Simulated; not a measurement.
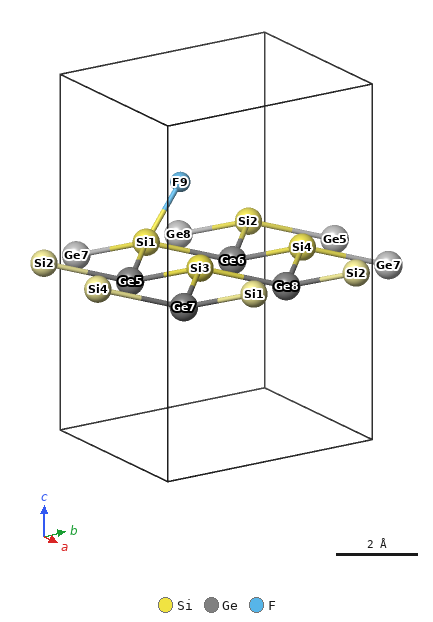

Fig. 1: The input geometry (ball-and-stick view of the cell of the calculation, with the vacuum cut short, seen slightly off an axis; neighbours outside the cell are drawn fainter; atoms are numbered from 1 in the order of the input).

Single-point calculation of Ge4Si4F (part 1 of 2)

The run: single-point calculation of Ge4Si4F (slab, 9 atoms in the cell). Method and program: DFT, PBE, dispersion d3bjatm, plane waves, PAW, PAW set soft_1, spin-polarised.

Figures and captions count atoms from 1; the log counts them from 0 in places.

**Input**
```yaml
crystal:
  lattice:
    - [7.8413037818, -1.0e-10, 0.0]
    - [-3.9206518908, 6.7907682738, 0.0]
    - [0.0, 0.0, 16.0880086999]
  atoms:
    - { symbol: Si, position: [0.1666666667, 0.3333333333, 0.2851818883] }
    - { symbol: Si, position: [0.1666666667, 0.8333333333, 0.2851818883] }
    - { symbol: Si, position: [0.6666666667, 0.3333333333, 0.2851818883] }
    - { symbol: Si, position: [0.6666666667, 0.8333333333, 0.2851818883] }
    - { symbol: Ge, position: [0.3333333333, 0.1666666667, 0.2486323867] }
    - { symbol: Ge, position: [0.3333333333, 0.6666666667, 0.2486323867] }
    - { symbol: Ge, position: [0.8333333333, 0.1666666667, 0.2486323867] }
    - { symbol: Ge, position: [0.8333333333, 0.6666666667, 0.2486323867] }
    - { symbol: F, position: [0.1666666667, 0.5, 0.3683769244], spin: 1.0 }
kpoints:
  mp_grid: { grid: [6, 6, 1] }
hamiltonian:
  xc: pbe
  pseudopotentials: { kind: paw, paw: { folder: soft_1 } }
  dispersion: d3bjatm
scf:
  occupations: { method: gaussian, width: 0.1 }
  initial_density: { chi_scale: 0.1 }
output:
  forces: true
  eigenvalues: true
magnetization:
  spin_polarized: true
efield:
  axis: 3
  dipole_correction: true
  ramp_width: 0.04
```

Run as:
```bash
dft run input.yaml --threads 2 --pin off --max-ram 6144MiB --backend cpu --events-out ev --progress --plain --runs-dir out
```

**The program's output**
```
Engine: dft, aarch64-unknown-linux-gnu
Pseudopotentials: kind: paw
Pseudopotential: Si, paw, valence charge 4, recommended cutoff 420 eV (normal), [file]
Pseudopotential: Ge, paw, valence charge 14, recommended cutoff 420 eV (normal), [file]
Pseudopotential: F, paw, valence charge 7, recommended cutoff 420 eV (normal), [file]
Functional definition: PBE
  parameter kappa = 0.804
  parameter beta = 0.06672455060314922
  exchange = pbe_x(kappa = kappa, mu = beta*pi^2/3)
  correlation = pbe_c(beta = beta)
Crystal: 9 atoms, lattice volume = 856.662 Å³
Basis set: ecut = 420 eV, 16715 PW (Γ), exchange–correlation on 108×108×216 points (8 copies of the dense FFT grid, shifted against one another)
Bands: 49, of which v1, the nominal top of the filled ones, is band 40 counted from 1 (39 counted from 0)
Symmetry: 1 space group operations
k-points: 20 of 36 (time reversal used)
Non-local potential: Si, projectors of the file, l = 0: 2, l = 1: 2, l = 2: 1
Non-local potential: Ge, projectors of the file, l = 0: 2, l = 1: 2, l = 2: 3, l = 3: 1
Non-local potential: F, projectors of the file, l = 0: 2, l = 1: 2, l = 2: 1
PAW form: soft (Blöchl's): semilocal exchange-correlation on the pseudo side does not see the compensation charge
PAW one-centre angular grid: Si, 110 points (default); XC on 64 Gauss nodes
PAW one-centre angular grid: Ge, 590 points (default); XC on 64 Gauss nodes
PAW one-centre angular grid: F, 110 points (default); XC on 64 Gauss nodes
Initial density: superposition of atomic densities (chi_scale 0.1, normalization cell, long waves kept whole (reshape's long-wave potential 1.14 eV rms))
Starting moments: Σ|m| = 1 μB on 1 of 9 sites
Initial wavefunctions: pseudopotential atomic-orbital guess
Functional: x = pbe(κ = 0.804, μ = 0.2195149727645171), c = pbe(β = 0.06672455060314922)
SCF iter   1: F=—  HF=-20565.031772 eV  |F-HF|=—  |Δ(HF+E_count)|=         —  Δρ=8.86e-2 (↑8.86e-2 ↓6.51e-2)  dr2=3.87e2  dr2_m=1.14e0  M=0.193 μB ∫|m|=0.229 μB  β_m=0.30  ethr=3.10e-3  p=-1.399 e·Å  D=-2.96e-1 V/Å  ΔV_dip=4.76 eV  dr2_dipole=2.13e1  V_vac-E_F(+/−)=7.82/3.06 eV  ⟨swp⟩=11.0  Hψ=10344  notcnv=0
efield: sawtooth ramp at fractional position 0.7885 (placed from the atoms, in the widest stretch of the axis that holds none; the zero of the levels goes with the place), width 0.0400; the density the first Hamiltonian is built on has a dipole p = -1.399 e·Å; the dipole correction subtracts the counter field D = -2.96e-1 V/Å, which shifts the + side's vacuum level by +4.76 eV against the − side's; the planar-averaged density in the ramp window peaks in size at 2.1e-6 e/Å³
preconditioner: auto → LDOS  [metal: Δε(μ)=0.039 eV  Ē_g=7.689 eV  σ=0.100 eV  W_gap=0.21  n_scr=92 (ndim 8)  ℏωp=7.7 eV  f_vac=0.675  D(μ)=7.51/eV (n_scr^D=36)]
spin=Collinear: LDOS preconditioning applied to the charge; magnetization (m = ρ↑ − ρ↓) channel mixes plain (no charge-response kernel on spin).
SCF iter   2: F=—  HF=-20533.010358 eV  |F-HF|=—  |Δ(HF+E_count)|=    3.20e1  Δρ=2.50e-2 (↑2.50e-2 ↓1.96e-2)  dr2=2.89e1  dr2_m=1.57e-1  M=0.386 μB ∫|m|=0.577 μB  β_m=0.30  ethr=3.10e-3  p=-0.888 e·Å  D=-1.88e-1 V/Å  ΔV_dip=3.02 eV  dr2_dipole=2.15e0  V_vac-E_F(+/−)=7.43/4.41 eV  ⟨swp⟩=6.8  Hψ=7354  notcnv=0  defer=112  κ⁻¹=1.0e0(r=1)
SCF iter   3: F=—  HF=-20529.284372 eV  |F-HF|=—  |Δ(HF+E_count)|=    3.73e0  Δρ=1.45e-2 (↑1.45e-2 ↓1.28e-2)  dr2=6.49e0  dr2_m=2.69e-1  M=0.127 μB ∫|m|=0.256 μB  β_m=0.30  ethr=3.10e-3  p=-0.593 e·Å  D=-1.25e-1 V/Å  ΔV_dip=2.02 eV  dr2_dipole=4.24e-1  V_vac-E_F(+/−)=6.72/4.70 eV  ⟨swp⟩=5.8  Hψ=4081  notcnv=0  defer=111  κ⁻¹=7.4e-3(r=2)
SCF iter   4: F=—  HF=-20527.826855 eV  |F-HF|=—  |Δ(HF+E_count)|=    1.46e0  Δρ=8.16e-3 (↑6.95e-3 ↓8.16e-3)  dr2=6.57e-1  dr2_m=1.97e-1  M=0.100 μB ∫|m|=0.178 μB  β_m=0.30  ethr=3.10e-3  p=-0.277 e·Å  D=-5.85e-2 V/Å  ΔV_dip=0.94 eV  dr2_dipole=1.10e-2  V_vac-E_F(+/−)=5.67/4.73 eV  ⟨swp⟩=7.0  Hψ=4366  notcnv=0  defer=113  κ⁻¹=1.7e-3(r=3)
SCF iter   5: F=—  HF=-20527.857010 eV  |F-HF|=—  |Δ(HF+E_count)|=   3.02e-2  Δρ=5.14e-3 (↑4.21e-3 ↓5.14e-3)  dr2=1.26e-1  dr2_m=1.18e-1  M=0.091 μB ∫|m|=0.147 μB  β_m=0.30  ethr=8.31e-4  p=-0.190 e·Å  D=-4.00e-2 V/Å  ΔV_dip=0.64 eV  dr2_dipole=1.36e-6  V_vac-E_F(+/−)=5.35/4.71 eV  ⟨swp⟩=4.9  Hψ=3578  notcnv=0  defer=108  κ⁻¹=1.9e-4(r=4)
SCF iter   6: F=—  HF=-20527.963874 eV  |F-HF|=—  |Δ(HF+E_count)|=   1.07e-1  Δρ=3.15e-3 (↑3.15e-3 ↓2.88e-3)  dr2=1.19e-2  dr2_m=6.85e-2  M=0.077 μB ∫|m|=0.122 μB  β_m=0.30  ethr=1.60e-4  p=-0.164 e·Å  D=-3.46e-2 V/Å  ΔV_dip=0.56 eV  dr2_dipole=2.21e-4  V_vac-E_F(+/−)=5.22/4.67 eV  ⟨swp⟩=2.1  Hψ=3013  notcnv=0  defer=106  κ⁻¹=8.5e-6(r=5)
SCF iter   7: F=—  HF=-20527.987922 eV  |F-HF|=—  |Δ(HF+E_count)|=   2.40e-2  Δρ=2.29e-3 (↑2.29e-3 ↓2.27e-3)  dr2=3.37e-3  dr2_m=4.01e-2  M=0.067 μB ∫|m|=0.103 μB  β_m=0.43  ethr=1.50e-5  p=-0.148 e·Å  D=-3.13e-2 V/Å  ΔV_dip=0.50 eV  dr2_dipole=7.36e-5  V_vac-E_F(+/−)=5.16/4.65 eV  ⟨swp⟩=2.9  Hψ=3627  notcnv=0  defer=105
Mixer restart at iter 7: flushing history
spin-set hold released at iteration 7 (site moments contracting): the magnetisation degrees of freedom join the quasi-Newton model from the next iteration; the mixer history was flushed
SCF iter   8: F=—  HF=-20527.995584 eV  |F-HF|=—  |Δ(HF+E_count)|=   7.66e-3  Δρ=1.48e-3 (↑1.47e-3 ↓1.48e-3)  dr2=1.82e-3  dr2_m=1.68e-2  M=0.056 μB ∫|m|=0.084 μB  β_m=0.59  ethr=4.27e-6  p=-0.149 e·Å  D=-3.15e-2 V/Å  ΔV_dip=0.51 eV  dr2_dipole=3.87e-5  V_vac-E_F(+/−)=5.15/4.65 eV  ⟨swp⟩=2.0  Hψ=2438  notcnv=0  defer=105
density mixer auto → msr1: a metal under ldos (density of states about μ 0.45 of a free-electron gas's, 92 screened modes)
SCF iter   9: F=—  HF=-20528.002842 eV  |F-HF|=—  |Δ(HF+E_count)|=   7.26e-3  Δρ=1.09e-4 (↑9.51e-5 ↓1.09e-4)  dr2=1.17e-4  dr2_m=6.61e-5  M=0.026 μB ∫|m|=0.035 μB  β_m=0.80  ethr=2.31e-6  p=-0.150 e·Å  D=-3.17e-2 V/Å  ΔV_dip=0.51 eV  dr2_dipole=9.57e-7  V_vac-E_F(+/−)=5.14/4.63 eV  ⟨swp⟩=3.0  Hψ=3595  notcnv=0  defer=105
SCF iter  10: F=—  HF=-20528.003444 eV  |F-HF|=—  |Δ(HF+E_count)|=   6.02e-4  Δρ=4.03e-5 (↑3.76e-5 ↓4.03e-5)  dr2=3.54e-5  dr2_m=7.52e-6  M=0.013 μB ∫|m|=0.017 μB  β_m=0.71  ethr=1.49e-7  p=-0.150 e·Å  D=-3.16e-2 V/Å  ΔV_dip=0.51 eV  dr2_dipole=9.06e-8  V_vac-E_F(+/−)=5.14/4.63 eV  ⟨swp⟩=3.1  Hψ=3826  notcnv=0  defer=105
SCF iter  11: F=—  HF=-20528.003564 eV  |F-HF|=—  |Δ(HF+E_count)|=   1.20e-4  Δρ=2.02e-5 (↑1.79e-5 ↓2.02e-5)  dr2=2.08e-6  dr2_m=2.59e-6  M=0.010 μB ∫|m|=0.012 μB  β_m=0.76  ethr=4.48e-8  p=-0.150 e·Å  D=-3.16e-2 V/Å  ΔV_dip=0.51 eV  dr2_dipole=4.23e-8  V_vac-E_F(+/−)=5.13/4.63 eV  ⟨swp⟩=2.0  Hψ=3261  notcnv=0  defer=105
SCF iter  12: F=—  HF=-20528.003572 eV  |F-HF|=—  |Δ(HF+E_count)|=   7.86e-6  Δρ=1.14e-5 (↑1.10e-5 ↓1.14e-5)  dr2=2.27e-7  dr2_m=9.64e-7  M=0.006 μB ∫|m|=0.008 μB  β_m=0.88  ethr=2.63e-9  p=-0.150 e·Å  D=-3.16e-2 V/Å  ΔV_dip=0.51 eV  dr2_dipole=8.35e-9  V_vac-E_F(+/−)=5.13/4.63 eV  ⟨swp⟩=2.2  Hψ=3361  notcnv=0  defer=105
SCF iter  13: F=—  HF=-20528.003577 eV  |F-HF|=—  |Δ(HF+E_count)|=   5.51e-6  Δρ=4.81e-6 (↑4.79e-6 ↓4.81e-6)  dr2=2.15e-7  dr2_m=1.57e-7  M=0.003 μB ∫|m|=0.003 μB  β_m=0.86  ethr=1.27e-10  p=-0.150 e·Å  D=-3.17e-2 V/Å  ΔV_dip=0.51 eV  dr2_dipole=1.58e-10  V_vac-E_F(+/−)=5.13/4.63 eV  ⟨swp⟩=21.9  Hψ=14472  notcnv=0
SCF iter  14: F=—  HF=-20528.003578 eV  |F-HF|=—  |Δ(HF+E_count)|=   7.54e-7  Δρ=2.03e-6 (↑2.03e-6 ↓1.96e-6)  dr2=2.94e-8  dr2_m=2.83e-8  M=0.001 μB ∫|m|=0.001 μB  β_m=0.91  ethr=1.27e-10  p=-0.150 e·Å  D=-3.17e-2 V/Å  ΔV_dip=0.51 eV  dr2_dipole=1.43e-11  V_vac-E_F(+/−)=5.13/4.63 eV  ⟨swp⟩=3.8  Hψ=8323  notcnv=0
SCF iter  15: F=—  HF=-20528.003578 eV  |F-HF|=—  |Δ(HF+E_count)|=   1.75e-7  Δρ=6.45e-7 (↑6.45e-7 ↓5.84e-7)  dr2=6.77e-9  dr2_m=1.90e-9  M=0.000 μB ∫|m|=0.000 μB  β_m=0.88  ethr=3.72e-11  p=-0.150 e·Å  D=-3.17e-2 V/Å  ΔV_dip=0.51 eV  dr2_dipole=2.70e-10  V_vac-E_F(+/−)=5.13/4.63 eV  ⟨swp⟩=6.2  Hψ=6996  notcnv=0
SCF iter  16: F=—  HF=-20528.003578 eV  |F-HF|=—  |Δ(HF+E_count)|=   6.34e-9  Δρ=2.23e-7 (↑2.23e-7 ↓2.23e-7)  dr2=1.12e-9  dr2_m=2.58e-10  M=0.000 μB ∫|m|=0.000 μB  β_m=0.86  ethr=8.57e-12  p=-0.150 e·Å  D=-3.17e-2 V/Å  ΔV_dip=0.51 eV  dr2_dipole=3.67e-12  V_vac-E_F(+/−)=5.13/4.63 eV  ⟨swp⟩=5.0  Hψ=5410  notcnv=0
SCF iter  17: F=-20528.003578 eV  HF=-20528.003578 eV  |F-HF|=5.54e-9  |Δ(HF+E_count)|=   8.96e-9  Δρ=1.05e-7 (↑9.22e-8 ↓1.05e-7)  dr2=2.09e-10  dr2_m=5.01e-11  M=0.000 μB ∫|m|=0.000 μB  ethr=1.41e-12  p=-0.150 e·Å  D=-3.17e-2 V/Å  ΔV_dip=0.51 eV  dr2_dipole=1.11e-12  V_vac-E_F(+/−)=5.13/4.63 eV  ⟨swp⟩=3.5  Hψ=4565  notcnv=0
SCF 1 converged in 17 iterations: F = -20528.003578 eV  dr2 = 2.09e-10
  greatest PAW one-centre occupation: 0.998 electrons in one spin orbital (limit 2), on the Ge atom at site 5 (counted from 0), in its partial waves of l = 2
```

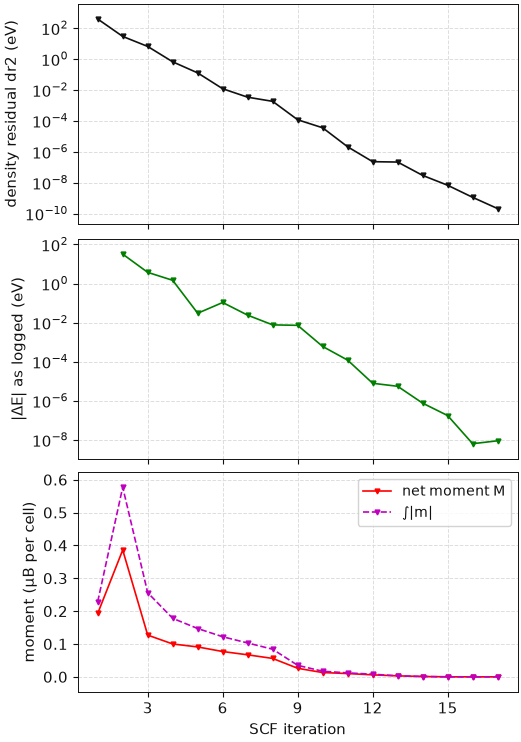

Fig. 2: Convergence of the self-consistent field: density residual dr2, size of the energy change and magnetic moment against the SCF iteration. The residual falls at every step. The net moment goes from 0.2 to 0.0 μB per cell, and ∫|m| falls to zero.

A run of the calculation behind this (9 atoms in its input) took 4.2 min (wall time) on 2 threads of Arm Neoverse N1, with a peak memory of 1.6 GiB. The host was shared, and the program was a development build.
